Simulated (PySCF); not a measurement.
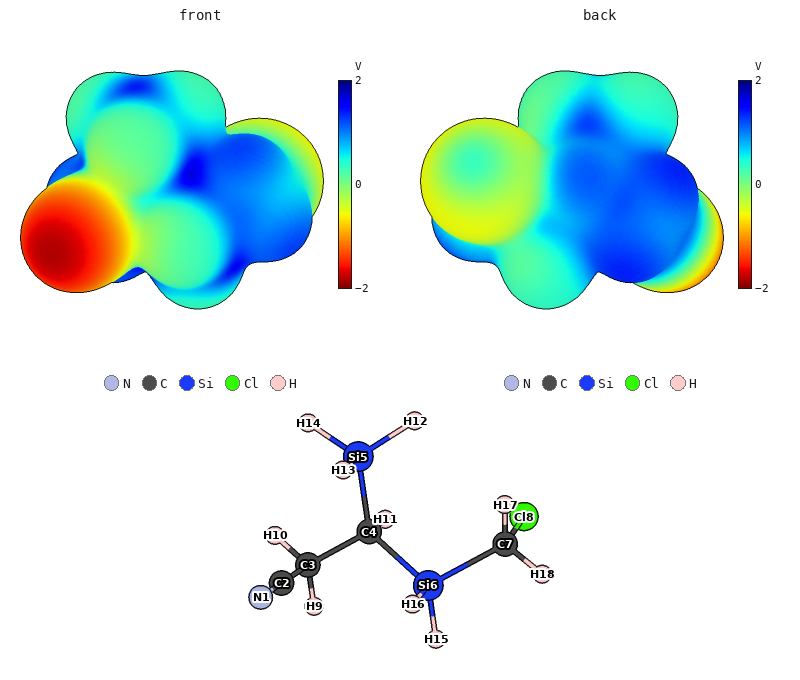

*C$_{4}$H$_{10}$ClNSi$_{2}$. The electrostatic potential painted on the density surface at 0.002 e/bohr³, seen from the front and from behind; the colour scale runs from red (negative) to blue (positive). The bare structure is drawn below in the same view.*

Geometry: GFN2-xTB.

Method: PySCF, PBE0/pcSseg-1, SCF density, gas phase, non-relativistic.

Input

```
{"job": {"kind": "nmr", "xc": "PBE0", "basis": "pcSseg-1"}, "charge": 0, "multiplicity": 1}
N     -2.259233    -1.989435     1.582912
C     -1.828915    -1.703120     0.562775
C     -1.285108    -1.338227    -0.716457
C     -0.339663    -0.130209    -0.612443
Si    -1.278754     1.430578    -0.018885
Si     1.188090    -0.575730     0.433711
C      2.395778     0.901712     0.409401
Cl     2.759399     1.328348    -1.282229
H     -0.756332    -2.210673    -1.114756
H     -2.123261    -1.115327    -1.385349
H      0.010029     0.076500    -1.629578
H     -0.417835     2.597368    -0.201930
H     -1.653177     1.275418     1.384249
H     -2.480255     1.570735    -0.848421
H      1.877410    -1.726825    -0.164454
H      0.848163    -0.845376     1.831912
H      1.989729     1.794668     0.876615
H      3.345174     0.665913     0.881269
```

Command:

```sh
OMP_NUM_THREADS=1 python probes_run.py task.json out
```

### Which sites attract a positive test charge, and which a negative one?

A positive charge is drawn to the negative regions and a negative charge to the positive ones. The most negative region (about −1.8 V) lies over N1, the most positive (about +1.5 V) over Si5 and Si6. Cl8 shows a σ-hole: about +0.3 V at the tip opposite its bond, against about −0.2 V on its flanks. N1 is a likely acceptor of a hydrogen bond.

### What dipole moment does the calculation give?

Its dipole moment is 2.10 D.

Run time: the PBE0/pcSseg-1 NMR shielding run behind this (18 atoms in its input) needed 89 s of wall time on one thread of Arm Neoverse N1, with a peak memory of 0.94 GiB. The host was shared with other jobs, which can slow a run.
